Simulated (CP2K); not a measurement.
# 4-vinylpyridine: bond lengths and angles

4-vinylpyridine (C₇H₇N), its geometry optimised with PBE in CP2K. Hydrogen atoms carry no label.

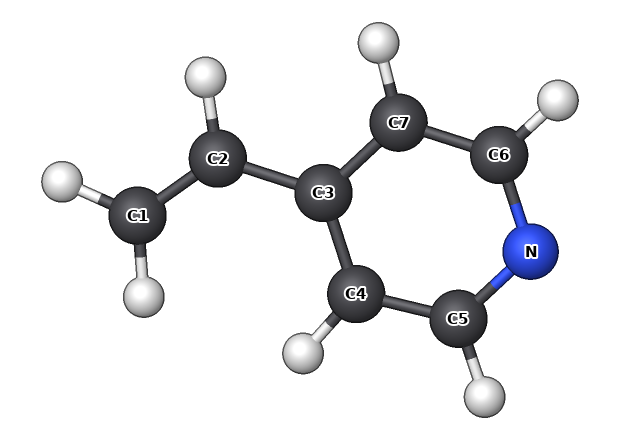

All atoms other than hydrogen lie in one plane, to within 0.01 Å. Among the bonds without hydrogen the shortest is a C–C bond with 1.343 Å, the longest a C–C bond with 1.468 Å. As a rule a carbon–carbon single bond measures about 1.54 Å, a double bond 1.34 Å and a triple bond 1.20 Å, so the lengths tell the bonds apart.

```
 bond  length (Å)
C1–C2       1.343
C2–C3       1.468
C3–C4       1.407
C3–C7       1.405
C4–C5       1.393
 C5–N       1.348
 N–C6       1.344
C6–C7       1.397
```

| angle | degrees |
| --- | --- |
| C1–C2–C3 | 127.0 |
| C2–C3–C4 | 124.1 |
| C2–C3–C7 | 119.6 |
| C4–C3–C7 | 116.3 |
| C3–C4–C5 | 119.5 |
| C4–C5–N | 124.3 |
| C5–N–C6 | 116.0 |
| N–C6–C7 | 123.9 |
| C3–C7–C6 | 119.9 |

The run (CP2K, relaxation, PBE, C7H7N, 15 atoms, basis TZV2P-MOLOPT) took 2.6 min on 2 threads of Arm Neoverse V2, shared host.
